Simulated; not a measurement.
# LiHf$_{2}$Sb$_{3}$: geometry relaxation (part 1 of 2)

- system: LiHf$_{2}$Sb$_{3}$ (6 atoms in the cell)
- method: DFT, PBEsol, plane waves, PAW, no spin polarisation

The structure was built on a prototype by a generator; it need not be a known phase.

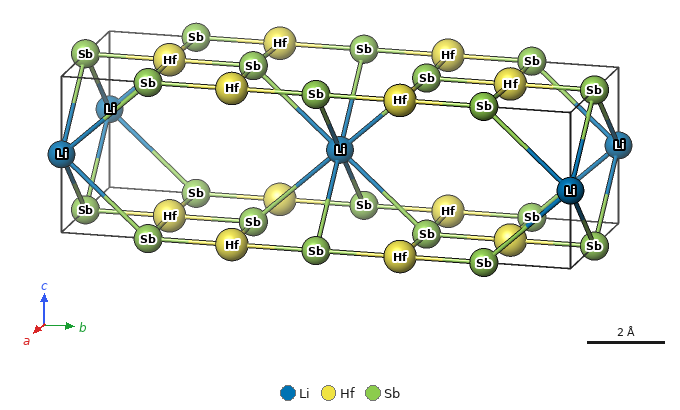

Fig. 1: The structure as given in the input (ball-and-stick view of the cell 2 times as large as that of the calculation, set on its symmetry axes, seen slightly off an axis). An atom can appear more than once, as a periodic image.

### The input
```yaml
crystal:
  lattice:
    - [2.37973398, -6.93367417, 0.0]
    - [2.37973398, 6.93367417, 0.0]
    - [0.0, 0.0, 4.24514454]
  atoms:
    - { symbol: Li, position: [0.0, 0.0, 0.5] }
    - { symbol: Hf, position: [0.66521986, 0.33478014, 0.0] }
    - { symbol: Hf, position: [0.33478014, 0.66521986, 0.0] }
    - { symbol: Sb, position: [0.17026452, 0.82973548, 0.0] }
    - { symbol: Sb, position: [0.82973548, 0.17026452, 0.0] }
    - { symbol: Sb, position: [0.5, 0.5, 0.0] }
kpoints:
  mp_grid: { grid: [6, 6, 6] }
hamiltonian:
  xc: pbesol
scf:
  occupations: { method: fermi_dirac, width: 0.03 }
relax:
  f_tol: 0.01
  cell: {}
  max_steps: 120
output:
  write_density: true
  write_potential: true
  elf: true
  volumetric_format: npy
```

Run as:
```bash
dft run input.yaml --threads 2 --pin off --max-ram 2211MiB --backend cpu --events-out ev --progress --plain --runs-dir out
```

### What the program printed
```
Engine: dft, aarch64-unknown-linux-gnu
Pseudopotentials: kind: paw
Pseudopotential: Li, paw, valence charge 3, recommended cutoff 420 eV (normal), Li.paw
Pseudopotential: Hf, paw, valence charge 26, recommended cutoff 420 eV (normal), Hf.paw
Pseudopotential: Sb, paw, valence charge 15, recommended cutoff 420 eV (normal), Sb.paw
Functional definition: PBEsol
  exchange = pbesol_x
  correlation = pbesol_c
Crystal: 6 atoms, lattice volume = 140.092 Å³
Basis set: ecut = 420 eV, 2719 PW (Γ), exchange–correlation on 100×100×60 points (8 copies of the dense FFT grid, shifted against one another)
Bands: 60, of which v1, the nominal top of the filled ones, is band 50 counted from 1 (49 counted from 0)
Symmetry: 8 space group operations
Space group: Cmmm (ITA 65), of the structure as read, at distance tolerance 5.2e-5 Å
k-points: 52 of 216
Non-local potential: Li, projectors of the file, l = 0: 3, l = 1: 2, l = 2: 1
Non-local potential: Hf, projectors of the file, l = 0: 3, l = 1: 2, l = 2: 2, l = 3: 3
Non-local potential: Sb, projectors of the file, l = 0: 2, l = 1: 2, l = 2: 2, l = 3: 2
PAW form: soft (Blöchl's): semilocal exchange-correlation on the pseudo side does not see the compensation charge
PAW frozen core: Hf, regenerated for the run's functional, and the local potential with it (the file was generated under x = pbe(κ = 0.804, μ = 0.2195149727645171), c = pbe(β = 0.06672455060314922))
PAW frozen core: Sb, regenerated for the run's functional, and the local potential with it (the file was generated under x = pbe(κ = 0.804, μ = 0.2195149727645171), c = pbe(β = 0.06672455060314922))
PAW one-centre angular grid: Li, 110 points (default); XC on 64 Gauss nodes
PAW one-centre angular grid: Hf, 590 points (default); XC on 64 Gauss nodes
PAW one-centre angular grid: Sb, 590 points (default); XC on 64 Gauss nodes
Initial density: superposition of atomic densities (neutral atoms: chi_scale 0, normalization atom), corrected by the library's trained network
Initial wavefunctions: pseudopotential atomic-orbital guess
Functional: x = pbesol(κ = 0.804, μ = 0.12345679012345678), c = pbesol(β = 0.046)
SCF iter   1: F=—  HF=-50611.777465 eV  |F-HF|=—  |Δ(HF+E_count)|=         —  Δρ=9.58e-3  dr2=2.25e-1  ethr=1.77e-3  ⟨swp⟩=6.0  Hψ=11134  notcnv=0  defer=9
preconditioner: auto → LDOS  [metal: Δε(μ)=0.050 eV  Ē_g=10.964 eV  σ=0.030 eV  W_gap=0.40  n_scr=38 (ndim 8)  ℏωp=22.6 eV  f_vac=0.019  D(μ)=2.90/eV (n_scr^D=18)  β→1.0]
SCF iter   2: F=—  HF=-50611.709786 eV  |F-HF|=—  |Δ(HF+E_count)|=   6.77e-2  Δρ=3.79e-3  dr2=3.55e-2  ethr=2.25e-4  ⟨swp⟩=3.1  Hψ=6699  notcnv=0  defer=115
preconditioner: auto → Kerker (q_TF=auto, 2.579 Å⁻¹)  [metal: Δε(μ)=0.038 eV  Ē_g=11.145 eV  σ=0.030 eV  W_gap=0.31  n_scr=38 (ndim 8)  ℏωp=22.6 eV  f_vac=0.004  D(μ)=3.32/eV (n_scr^D=26)  β→0.5]
SCF iter   3: F=—  HF=-50611.703314 eV  |F-HF|=—  |Δ(HF+E_count)|=   6.47e-3  Δρ=1.67e-3  dr2=7.05e-3  ethr=3.55e-5  ⟨swp⟩=2.2  Hψ=5874  notcnv=0  defer=115
SCF iter   4: F=—  HF=-50611.701233 eV  |F-HF|=—  |Δ(HF+E_count)|=   2.08e-3  Δρ=1.06e-3  dr2=2.77e-3  ethr=7.05e-6  ⟨swp⟩=2.0  Hψ=5897  notcnv=0  defer=115
SCF iter   5: F=—  HF=-50611.700776 eV  |F-HF|=—  |Δ(HF+E_count)|=   4.56e-4  Δρ=5.36e-4  dr2=7.84e-4  ethr=2.77e-6  ⟨swp⟩=2.2  Hψ=5218  notcnv=0  defer=115
SCF iter   6: F=—  HF=-50611.700629 eV  |F-HF|=—  |Δ(HF+E_count)|=   1.48e-4  Δρ=1.64e-4  dr2=7.43e-5  ethr=7.84e-7  ⟨swp⟩=2.0  Hψ=4314  notcnv=0  defer=115
SCF iter   7: F=—  HF=-50611.700701 eV  |F-HF|=—  |Δ(HF+E_count)|=   7.19e-5  Δρ=4.28e-5  dr2=6.29e-6  ethr=7.43e-8  ⟨swp⟩=2.0  Hψ=4393  notcnv=0  defer=115
SCF iter   8: F=—  HF=-50611.700700 eV  |F-HF|=—  |Δ(HF+E_count)|=   5.11e-7  Δρ=1.59e-5  dr2=1.03e-6  ethr=6.29e-9  ⟨swp⟩=2.7  Hψ=5200  notcnv=0  defer=115
SCF iter   9: F=—  HF=-50611.700700 eV  |F-HF|=—  |Δ(HF+E_count)|=   1.52e-7  Δρ=6.00e-6  dr2=1.50e-7  ethr=1.03e-9  ⟨swp⟩=2.0  Hψ=4351  notcnv=0  defer=115
SCF iter  10: F=-50611.700700 eV  HF=-50611.700700 eV  |F-HF|=1.42e-8  |Δ(HF+E_count)|=   5.41e-8  Δρ=2.49e-6  dr2=2.30e-8  ethr=1.00e-10  ⟨swp⟩=8.4  Hψ=20264  notcnv=0
SCF 1 converged in 10 iterations: F = -50611.700700 eV  dr2 = 2.30e-8
  greatest PAW one-centre occupation: 0.999 electrons in one spin orbital (limit 2), on the Li atom at site 0 (counted from 0), in its partial waves of l = 0
relax step   1: F+E_penalty+E_count = -50611.70069988 eV  Δ(F+E_penalty+E_count) = +0.000e0 eV  max|allowed force component| = 9.289e0 eV/Å  Δτ_max = 0.0000 Å  P = +48.800 GPa  Ω = 140.092 Å³  (10 SCF iters, dr2 threshold 1.00e-7 eV, accepted)
Crystal: 6 atoms, lattice volume = 152.727 Å³
Basis set: ecut = 420 eV, 2983 PW (Γ), exchange–correlation on 100×100×60 points (8 copies of the dense FFT grid, shifted against one another)
Initial density: handed on by an earlier stage of this run
Initial wavefunctions: those handed on with the density
iter 1 solved again at ethr=1.09e-3 eV; its pass at ethr=3.10e-3 eV (dr2=1.09e0 eV) is discarded
SCF iter   1: F=—  HF=-50618.577405 eV  |F-HF|=—  |Δ(HF+E_count)|=         —  Δρ=1.66e-2  dr2=1.10e0  ethr=1.09e-3  ⟨swp⟩=1.4  Hψ=16469  notcnv=0
preconditioner: auto → Kerker (q_TF=auto, 2.542 Å⁻¹)  [metal: Δε(μ)=0.014 eV  Ē_g=10.716 eV  σ=0.030 eV  W_gap=0.12  n_scr=44 (ndim 8)  ℏωp=21.7 eV  f_vac=0.009  D(μ)=4.25/eV (n_scr^D=26)]
SCF iter   2: F=—  HF=-50618.379790 eV  |F-HF|=—  |Δ(HF+E_count)|=   1.98e-1  Δρ=9.14e-3  dr2=3.43e-1  ethr=1.09e-3  ⟨swp⟩=2.3  Hψ=3912  notcnv=0  defer=1
SCF iter   3: F=—  HF=-50618.314359 eV  |F-HF|=—  |Δ(HF+E_count)|=   6.54e-2  Δρ=2.66e-3  dr2=1.80e-2  ethr=3.43e-4  ⟨swp⟩=3.1  Hψ=5389  notcnv=0  defer=2
SCF iter   4: F=—  HF=-50618.289981 eV  |F-HF|=—  |Δ(HF+E_count)|=   2.44e-2  Δρ=1.68e-3  dr2=1.07e-2  ethr=1.80e-5  ⟨swp⟩=2.8  Hψ=7413  notcnv=0  defer=93
SCF iter   5: F=—  HF=-50618.289059 eV  |F-HF|=—  |Δ(HF+E_count)|=   9.22e-4  Δρ=9.89e-4  dr2=4.30e-3  ethr=1.07e-5  ⟨swp⟩=2.0  Hψ=6041  notcnv=0  defer=93
SCF iter   6: F=—  HF=-50618.287938 eV  |F-HF|=—  |Δ(HF+E_count)|=   1.12e-3  Δρ=2.84e-4  dr2=2.76e-4  ethr=4.30e-6  ⟨swp⟩=2.0  Hψ=5685  notcnv=0  defer=93
SCF iter   7: F=—  HF=-50618.287976 eV  |F-HF|=—  |Δ(HF+E_count)|=   3.76e-5  Δρ=1.09e-4  dr2=4.65e-5  ethr=2.76e-7  ⟨swp⟩=2.0  Hψ=5117  notcnv=0  defer=93
SCF iter   8: F=—  HF=-50618.287945 eV  |F-HF|=—  |Δ(HF+E_count)|=   3.07e-5  Δρ=3.68e-5  dr2=4.33e-6  ethr=4.65e-8  ⟨swp⟩=2.0  Hψ=5543  notcnv=0  defer=93
SCF iter   9: F=—  HF=-50618.287945 eV  |F-HF|=—  |Δ(HF+E_count)|=   3.14e-7  Δρ=1.70e-5  dr2=8.73e-7  ethr=4.33e-9  ⟨swp⟩=2.0  Hψ=5605  notcnv=0  defer=93
SCF iter  10: F=-50618.287944 eV  HF=-50618.287944 eV  |F-HF|=3.22e-8  |Δ(HF+E_count)|=   2.20e-7  Δρ=4.56e-6  dr2=5.95e-8  ethr=6.00e-10  ⟨swp⟩=10.0  Hψ=24933  notcnv=0
SCF 2 converged in 10 iterations: F = -50618.287944 eV  dr2 = 5.95e-8
relax step   2: F+E_penalty+E_count = -50618.28794434 eV  Δ(F+E_penalty+E_count) = -6.587e0 eV  max|allowed force component| = 4.092e0 eV/Å  Δτ_max = 0.1493 Å  P = +23.703 GPa  Ω = 152.727 Å³  energy of the carried Pulay correction = -4.822e-3 eV  (10 SCF iters, dr2 threshold 6.00e-7 eV, accepted)
[... from here on the SCF iterations and repeated set-up lines of each step are left out, up to the last step ...]
SCF 3 converged in 10 iterations: F = -50621.231294 eV  dr2 = 9.69e-8
relax step   3: F+E_penalty+E_count = -50621.23129351 eV  Δ(F+E_penalty+E_count) = -2.943e0 eV  max|allowed force component| = 1.693e0 eV/Å  Δτ_max = 0.1934 Å  P = +9.163 GPa  Ω = 160.723 Å³  energy of the carried Pulay correction = -7.665e-3 eV  (10 SCF iters, dr2 threshold 6.00e-7 eV, accepted)
SCF 4 converged in 9 iterations: F = -50622.055934 eV  dr2 = 1.77e-7
relax step   4: F+E_penalty+E_count = -50622.05593385 eV  Δ(F+E_penalty+E_count) = -8.246e-1 eV  max|allowed force component| = 2.279e-1 eV/Å  Δτ_max = 0.1279 Å  P = +3.024 GPa  Ω = 159.163 Å³  energy of the carried Pulay correction = -7.122e-3 eV  (9 SCF iters, dr2 threshold 6.00e-7 eV, accepted)
SCF 5 converged in 9 iterations: F = -50622.363489 eV  dr2 = 1.52e-7
relax step   5: F+E_penalty+E_count = -50622.36348868 eV  Δ(F+E_penalty+E_count) = -3.076e-1 eV  max|allowed force component| = 2.654e-1 eV/Å  Δτ_max = 0.0840 Å  P = -0.407 GPa  Ω = 160.431 Å³  energy of the carried Pulay correction = -7.564e-3 eV  (9 SCF iters, dr2 threshold 6.00e-7 eV, accepted)
SCF 6 converged in 8 iterations: F = -50622.705452 eV  dr2 = 3.97e-7
relax step   6: F+E_penalty+E_count = -50622.70545150 eV  Δ(F+E_penalty+E_count) = -3.420e-1 eV  max|allowed force component| = 5.295e-2 eV/Å  Δτ_max = 0.0086 Å  P = -0.794 GPa  Ω = 154.341 Å³  energy of the carried Pulay correction = -5.408e-3 eV  (8 SCF iters, dr2 threshold 6.00e-7 eV, accepted)
SCF 7 converged in 9 iterations: F = -50623.050174 eV  dr2 = 1.17e-7
relax step   7: F+E_penalty+E_count = -50623.05017356 eV  Δ(F+E_penalty+E_count) = -3.447e-1 eV  max|allowed force component| = 1.167e-1 eV/Å  Δτ_max = 0.0122 Å  P = -0.399 GPa  Ω = 148.242 Å³  energy of the carried Pulay correction = -3.158e-3 eV  (9 SCF iters, dr2 threshold 6.00e-7 eV, accepted)
SCF 8 converged in 8 iterations: F = -50623.169157 eV  dr2 = 3.76e-7
relax step   8: F+E_penalty+E_count = -50623.16915679 eV  Δ(F+E_penalty+E_count) = -1.190e-1 eV  max|allowed force component| = 1.166e-1 eV/Å  Δτ_max = 0.0304 Å  P = -1.054 GPa  Ω = 147.778 Å³  energy of the carried Pulay correction = -2.984e-3 eV  (8 SCF iters, dr2 threshold 6.00e-7 eV, accepted)
SCF 9 converged in 8 iterations: F = -50623.448834 eV  dr2 = 3.49e-7
relax step   9: F+E_penalty+E_count = -50623.44883395 eV  Δ(F+E_penalty+E_count) = -2.797e-1 eV  max|allowed force component| = 1.711e-1 eV/Å  Δτ_max = 0.0385 Å  P = -0.184 GPa  Ω = 141.728 Å³  energy of the carried Pulay correction = -6.487e-4 eV  (8 SCF iters, dr2 threshold 6.00e-7 eV, accepted)
SCF 10 converged in 8 iterations: F = -50623.360873 eV  dr2 = 2.87e-7
relax step  10: F+E_penalty+E_count = -50623.36087276 eV  Δ(F+E_penalty+E_count) = +8.796e-2 eV  max|allowed force component| = 2.127e-1 eV/Å  Δτ_max = 0.0319 Å  P = +3.069 GPa  Ω = 135.788 Å³  energy of the carried Pulay correction = +1.743e-3 eV  (8 SCF iters, dr2 threshold 6.00e-7 eV, rejected (line search))
SCF 11 converged in 13 iterations: F = -50623.525329 eV  dr2 = 4.41e-11
relax step  11: F+E_penalty+E_count = -50623.52532858 eV  Δ(F+E_penalty+E_count) = -7.649e-2 eV  max|allowed force component| = 1.161e-1 eV/Å  Δτ_max = 0.0312 Å  P = -0.583 GPa  Ω = 141.794 Å³  energy of the carried Pulay correction = -6.744e-4 eV  (13 SCF iters, accepted)
SCF 12 converged in 9 iterations: F = -50623.531599 eV  dr2 = 6.09e-8
relax step  12: F+E_penalty+E_count = -50623.53159917 eV  Δ(F+E_penalty+E_count) = -6.271e-3 eV  max|allowed force component| = 4.799e-2 eV/Å  Δτ_max = 0.0327 Å  P = +0.139 GPa  Ω = 141.104 Å³  energy of the carried Pulay correction = -4.021e-4 eV  (9 SCF iters, dr2 threshold 6.00e-7 eV, accepted)
SCF 13 converged in 7 iterations: F = -50623.533505 eV  dr2 = 4.08e-7
relax step  13: F+E_penalty+E_count = -50623.53350496 eV  Δ(F+E_penalty+E_count) = -1.906e-3 eV  max|allowed force component| = 5.715e-2 eV/Å  Δτ_max = 0.0123 Å  P = -0.436 GPa  Ω = 141.481 Å³  energy of the carried Pulay correction = -5.512e-4 eV  (7 SCF iters, dr2 threshold 6.00e-7 eV, accepted)
SCF 14 converged in 8 iterations: F = -50623.535231 eV  dr2 = 2.92e-8
relax step  14: F+E_penalty+E_count = -50623.53523114 eV  Δ(F+E_penalty+E_count) = -1.726e-3 eV  max|allowed force component| = 8.766e-4 eV/Å  Δτ_max = 0.0047 Å  P = +0.022 GPa  Ω = 140.864 Å³  energy of the carried Pulay correction = -3.069e-4 eV  (8 SCF iters, dr2 threshold 6.00e-7 eV, accepted)
SCF 15 converged in 10 iterations: F = -50623.662850 eV  dr2 = 7.33e-12
relax step  15: F+E_penalty+E_count = -50623.66284992 eV  Δ(F+E_penalty+E_count) = -1.276e-1 eV  max|allowed force component| = 7.736e-3 eV/Å  Δτ_max = 0.0000 Å  P = +1.554 GPa  Ω = 140.864 Å³  stress off target by 2.33e0 GPa  SCF on the basis re-selected at this cell (its energy is not comparable with the rows above)  (10 SCF iters)
SCF 16 converged in 8 iterations: F = -50623.689009 eV  dr2 = 2.55e-7
relax step  16: F+E_penalty+E_count = -50623.68900939 eV  Δ(F+E_penalty+E_count) = -2.616e-2 eV  max|allowed force component| = 2.409e-2 eV/Å  Δτ_max = 0.0432 Å  P = +0.472 GPa  Ω = 143.727 Å³  energy of the carried Pulay correction = -6.294e-4 eV  (8 SCF iters, dr2 threshold 6.00e-7 eV, accepted)
SCF 17 converged in 7 iterations: F = -50623.691573 eV  dr2 = 2.84e-7
relax step  17: F+E_penalty+E_count = -50623.69157324 eV  Δ(F+E_penalty+E_count) = -2.564e-3 eV  max|allowed force component| = 5.040e-3 eV/Å  Δτ_max = 0.0153 Å  P = -0.010 GPa  Ω = 145.003 Å³  energy of the carried Pulay correction = -9.174e-4 eV  (7 SCF iters, dr2 threshold 6.00e-7 eV, accepted)
iter 1 solved again at ethr=1.02e-7 eV; its pass at ethr=3.10e-3 eV (dr2=1.02e-4 eV) is discarded
SCF iter   1: F=—  HF=-50623.692445 eV  |F-HF|=—  |Δ(HF+E_count)|=         —  Δρ=4.35e-5  dr2=4.58e-7  ethr=1.02e-7  ⟨swp⟩=3.8  Hψ=19341  notcnv=0
preconditioner: auto → Kerker (q_TF=auto, 2.564 Å⁻¹)  [metal: Δε(μ)=0.004 eV  Ē_g=10.814 eV  σ=0.030 eV  W_gap=0.03  n_scr=38 (ndim 8)  ℏωp=22.2 eV  f_vac=0.000  D(μ)=3.44/eV (n_scr^D=12)]
SCF iter   2: F=—  HF=-50623.692405 eV  |F-HF|=—  |Δ(HF+E_count)|=   4.04e-5  Δρ=2.44e-5  dr2=3.24e-7  ethr=4.58e-10  ⟨swp⟩=2.4  Hψ=5909  notcnv=0
SCF iter   3: F=—  HF=-50623.692405 eV  |F-HF|=—  |Δ(HF+E_count)|=   3.02e-7  Δρ=1.39e-5  dr2=1.29e-7  ethr=3.24e-10  ⟨swp⟩=2.0  Hψ=4457  notcnv=0
SCF iter   4: F=—  HF=-50623.692405 eV  |F-HF|=—  |Δ(HF+E_count)|=   1.24e-7  Δρ=6.58e-6  dr2=4.25e-8  ethr=1.29e-10  ⟨swp⟩=1.7  Hψ=3197  notcnv=0
SCF iter   5: F=—  HF=-50623.692405 eV  |F-HF|=—  |Δ(HF+E_count)|=   2.93e-8  Δρ=1.71e-6  dr2=1.09e-8  ethr=4.25e-11  ⟨swp⟩=2.0  Hψ=3568  notcnv=0
SCF iter   6: F=—  HF=-50623.692405 eV  |F-HF|=—  |Δ(HF+E_count)|=  2.62e-10  Δρ=3.95e-7  dr2=5.88e-10  ethr=1.09e-11  ⟨swp⟩=2.0  Hψ=3554  notcnv=0
SCF iter   7: F=—  HF=-50623.692405 eV  |F-HF|=—  |Δ(HF+E_count)|=  1.67e-10  Δρ=1.36e-7  dr2=6.09e-11  ethr=1.00e-12  ⟨swp⟩=2.0  Hψ=4697  notcnv=0
SCF iter   8: F=-50623.692405 eV  HF=-50623.692405 eV  |F-HF|=1.46e-11  |Δ(HF+E_count)|=  7.28e-12  Δρ=4.05e-8  dr2=5.66e-12  ethr=1.00e-12  ⟨swp⟩=6.0  Hψ=15075  notcnv=0
SCF 18 converged in 8 iterations: F = -50623.692405 eV  dr2 = 5.66e-12
relax step  18: F+E_penalty+E_count = -50623.69240536 eV  Δ(F+E_penalty+E_count) = -8.321e-4 eV  max|allowed force component| = 5.132e-3 eV/Å  Δτ_max = 0.0000 Å  P = -0.017 GPa  Ω = 145.003 Å³  stress off target by 4.59e-2 GPa  SCF on the basis re-selected at this cell (its energy is not comparable with the rows above)  (8 SCF iters)
```

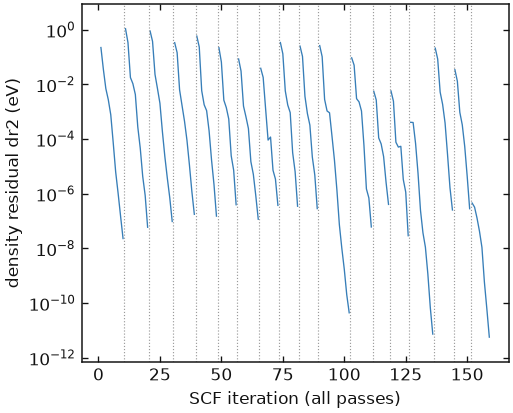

Fig. 2: Convergence of the self-consistent field: density residual dr2 against the SCF iteration. The dotted lines part the SCF passes of the relaxation: geometry steps, rejected trials and re-solves on a re-selected basis. The 18 passes take 7 to 13 iterations each, 159 in all.

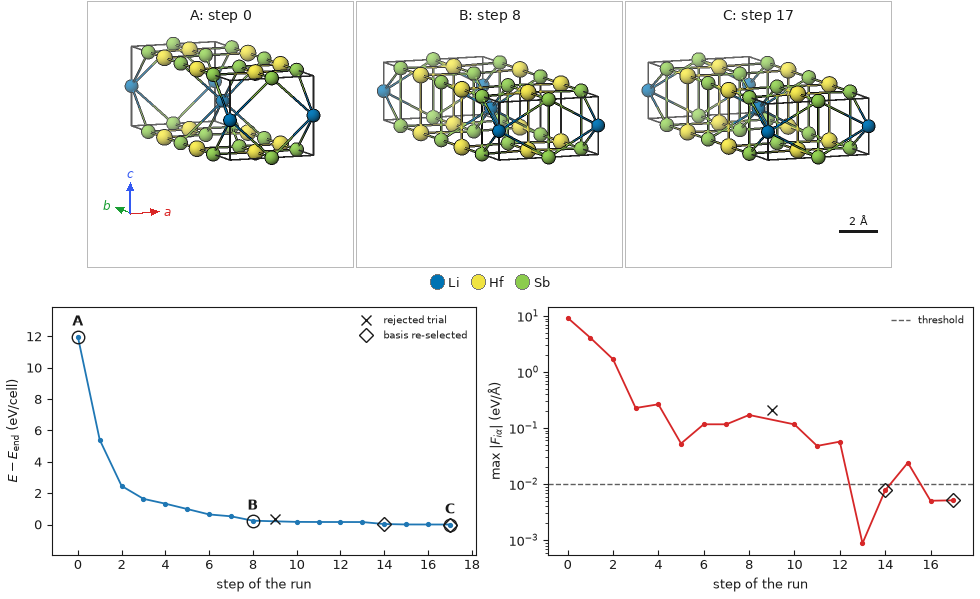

Fig. 3: Frames of the relaxation (ball-and-stick view of the cell 2 times as large as that of the calculation, set on its symmetry axes, seen slightly off an axis) above the curves, on which the letters mark them (the first geometry is step 0 here and step 1 in the log).

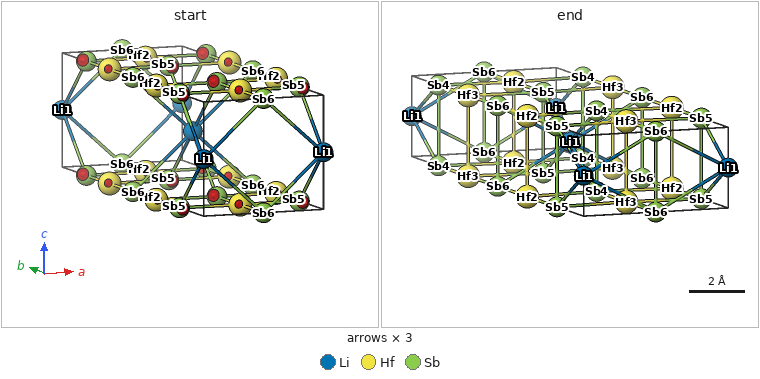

Fig. 4: Before (left) and after (right) the relaxation, at one scale (ball-and-stick view of the cell 2 times as large as that of the calculation, set on its symmetry axes, seen slightly off an axis). The red arrows give the displacements (without the part carried along by the change of the cell), magnified 3 times. The largest moves relative to the cell, 0.25 Å, are those of Sb4 and Sb5. Largest moves by element: Sb 0.25 Å, Hf 0.11 Å. Li stays in place. Cell: a 4.759 → 5.737 Å (+20.5 %), b 13.867 → 16.851 Å (+21.5 %), c 4.245 → 3.000 Å (−29.3 %). Volume +3.5 %. Among the contacts that change: Sb4–Sb4 4.245 → 3.000 Å, Hf2–Hf2 4.245 → 3.000 Å, Li1–Li1 4.245 → 3.000 Å, Hf2–Sb5 2.281 → 2.913 Å. New bonds form: Sb4–Sb4 (4.25 → 3.00 Å), Sb5–Sb5 (4.25 → 3.00 Å), Sb6–Sb6 (4.25 → 3.00 Å). Among the angles that change: Li1–Sb6–Li1 83.5° → 55.2°, Li1–Sb6–Li1 96.5° → 124.8°, Li1–Sb4–Li1 83.9° → 59.7°. The space group stays Cmmm (No. 65). Over 15 geometry steps the energy falls by 11.991 eV per cell of the calculation. The largest force component goes from 9.3 to 0.0051 eV/Å. Pressure: 48.80 GPa at the start and −0.02 GPa at the end. The line search rejected the trial step at point 9 (counted from 0) and went back. 1 further SCF at an unchanged geometry re-selected the plane-wave basis for the new cell. The energy change given includes the shifts at the re-selections in mid-walk, which come without any move. A last SCF at the same geometry on a re-selected plane-wave basis shifts the energy by −0.8 meV per cell of the calculation. (Atoms are counted from 1 in the order of the input.)

```
basis re-selected at this cell: Δ(F+E_penalty+E_count) = -8.321e-4 eV, ΔP = -0.007 GPa vs the last step (what re-selecting the basis moved, of the pressure what is left beyond the Pulay correction that the steps carried, after the strain that the cell walked since its last selection, with what the two solves' SCF thresholds leave and, on support functions, any second-order correction that the steps lacked; it is no measure of the basis error at this ecutwfc). This SCF's stress stands 4.59e-2 GPa from its target on what of the cell is left free (relax.cell.stress_tol is 5.00e-2 GPa) and its largest allowed force component is 5.13e-3 eV/Å (relax.f_tol is 1.00e-2 eV/Å): within both
SCF converged after 8 iterations
Free energy (F): -50623.692405 eV
Harris-Foulkes:  -50623.692405 eV  (|F-HF|=1.46e-11)
Internal energy: -50623.683002 eV  (E = F + TS)
E sigma→0 (E₀):  -50623.687704 eV
Entropy (-TS):   -0.009403 eV (-1.567 meV/atom)
Fermi energy:    12.783980 eV
```

The PBEsol relaxation behind this (6 atoms in its input) took 4.2 min on 2 threads of Arm Neoverse V2, with a peak memory of 0.71 GiB. The host was shared, so the time is rough. The program was a development build.
